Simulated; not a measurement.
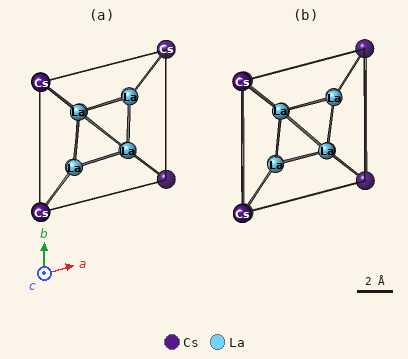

The structure of solid CsLa4 (a generated structure, set up in P1) (coarse preliminary run) before (left) and after (right) a relaxation, at one scale.

A ball-and-stick model of the cell of the calculation, reduced to other axes, seen along the c axis. Lengths and directions refer to the drawn axes.

These are results of DFT PBE, scalar-relativistic, plane waves, PAW, not measurements. Settings: plane-wave cutoff 420 eV; k-point mesh 4 × 4 × 4; occupations gaussian; smearing width 0.2 eV; no spin polarisation; cell and atoms relaxed; force threshold 0.025 eV/Å; at most 60 steps.

> What changed between the two?

The run was cut off at its time limit before the relaxation converged, so the last structure is only a point on the way. A La atom moves most relative to the cell: 0.27 Å along [3 −2 −2]. Largest moves by element: La 0.27 Å, Cs 0.08 Å. Cell: a 7.524 → 7.351 Å (−2.3 %), b 7.527 → 7.640 Å (+1.5 %), c 7.738 → 7.693 Å (−0.6 %), α 88.7° → 89.5°, β 87.7° → 89.3°, γ 75.5° → 75.4°. Volume −1.4 %. Among the contacts that change: La–La 3.882 → 3.647 Å, La–La 3.510 → 3.718 Å, La–La 3.483 → 3.674 Å, Cs–La 3.228 → 3.402 Å. The space group stays P1 (No. 1). Over 2 geometry steps the energy falls by 22.6 meV per atom. Largest force component: 0.44 eV/Å at the start, 0.095 eV/Å at the end. The pressure goes from −0.46 to 0.03 GPa. Cost: 7.5 min on 1 thread of Arm Neoverse V2 (shared host), peak memory 0.99 GiB.
